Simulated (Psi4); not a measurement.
**MoO3 (molybdenum trioxide): MP2/def2-SVP (density fitting, core potential, density fitting for correlation, sweep point 2)**

Wanted: a single-point energy of MoO3 (molybdenum trioxide). 

The results are computed with Psi4 1.11.

**1. The system as given**

MoO3: 4 atoms, total charge 0, spin state singlet. As SMILES, `[O]=[Mo](=[O])=[O]`. Geometry: relaxed at PBE0-D4/def2-TZVP.

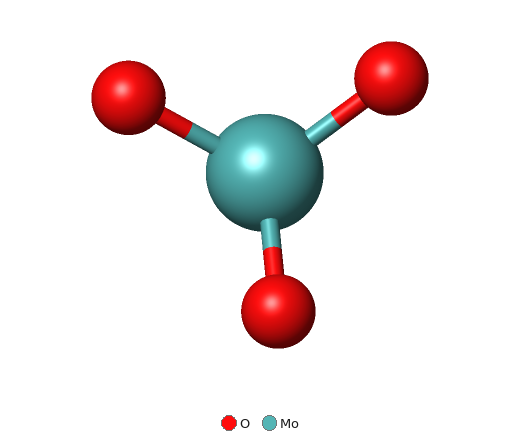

Viewed from a chosen angle; oxygen red, molybdenum teal.

**2. A single-point energy at MP2/def2-SVP (density fitting, core potential, density fitting for correlation, sweep point 2)**

Contents of calc.dat:

```
memory 1.6 GB

molecule system {
  O     -0.968000    -0.149800     1.262500
  Mo    -0.138100    -0.336500    -0.200300
  O      1.507000    -0.607600     0.088800
  O     -0.345200     1.033600    -1.171400
  units angstrom
  symmetry c1
}

set basis def2-SVP
set scf_type df
set num_frozen_docc 3
set guess core

e, wfn = energy('mp2', return_wfn=True)
```

On the command line:

```bash
$ psi4 -i calc.dat -o calc.out -n 1
```

calc.out:

```text
Psi4 1.11 release

   => Loading Basis Set <=

    Name: DEF2-SVP
    Role: ORBITAL
    Keyword: BASIS

    !!!  WARNING: ECP capability is in beta. Please check occupations closely.  !!!

         ---------------------------------------------------------
                                   SCF
                              RHF Reference
                        1 Threads,   1525 MiB Core
         ---------------------------------------------------------

  ==> Geometry <==

    Molecular point group: c1
    Full point group: C1

    Geometry (in Angstrom), charge = 0, multiplicity = 1:

[... 100 lines left out ...]
   @DF-RHF iter   2:  -276.55553205953083   -3.02928e+00   6.55229e-02 DIIS/ADIIS
[... 4 lines left out ...]
   @DF-RHF iter   7:  -291.82864011124354   -2.33576e-02   1.16753e-03 DIIS/ADIIS
[... 4 lines left out ...]
   @DF-RHF iter  12:  -291.85566526886709   -4.63441e-05   4.21935e-05 DIIS
[... 4 lines left out ...]
   @DF-RHF iter  17:  -291.85568409104440   -3.10083e-08   4.12312e-07 DIIS
[... 4 lines left out ...]
   @DF-RHF iter  22:  -291.85568409407568   -3.24007e-12   6.54850e-09 DIIS
[... 36 lines left out ...]
    One-Electron Energy =                -706.8957887364100543
[... 18 lines left out ...]
 Dipole Z            :         -6.7705464            5.6567727           -1.1137737
[... 40 lines left out ...]
	-----------------------------------------------------------
	 ==================> DF-MP2 Energies <====================
	-----------------------------------------------------------
	 Reference Energy          =    -291.8556840940756842 [Eh]
	 Singles Energy            =      -0.0000000000000000 [Eh]
	 Same-Spin Energy          =      -0.3271099506476443 [Eh]
	 Opposite-Spin Energy      =      -0.7236116475577294 [Eh]
	 Correlation Energy        =      -1.0507215982053737 [Eh]
	 Total Energy              =    -292.9064056922810551 [Eh]
	-----------------------------------------------------------
	 ================> DF-SCS-MP2 Energies <==================
	-----------------------------------------------------------
	 SCS Same-Spin Scale       =       0.3333333333333333 [-]
	 SCS Opposite-Spin Scale   =       1.2000000000000000 [-]
	 SCS Same-Spin Energy      =      -0.1090366502158814 [Eh]
	 SCS Opposite-Spin Energy  =      -0.8683339770692753 [Eh]
	 SCS Correlation Energy    =      -0.9773706272851568 [Eh]
	 SCS Total Energy          =    -292.8330547213608384 [Eh]
	-----------------------------------------------------------

	total time  =          0 seconds =       0.00 minutes

    Psi4 run time: 0:00:01.71
```

Wall time 3.3 s (1 thread of Intel Xeon Platinum 8259CL at 2.50GHz (Skylake/Cascade Lake), shared host); peak memory 0.21 GiB.

**3. Outcome**

At MP2/def2-SVP (density fitting, core potential, density fitting for correlation, sweep point 2), 3 core orbitals frozen:

| quantity | value |
| --- | --- |
| total energy | -292.90641 Eh |
| HOMO energy (Hartree–Fock orbitals) | -13.13 eV |
| LUMO energy (Hartree–Fock orbitals) | -2.15 eV |
| HOMO–LUMO gap (Hartree–Fock orbitals) | 10.98 eV |
| correlation energy (3 core orbitals frozen) | -1050.7 mEh |
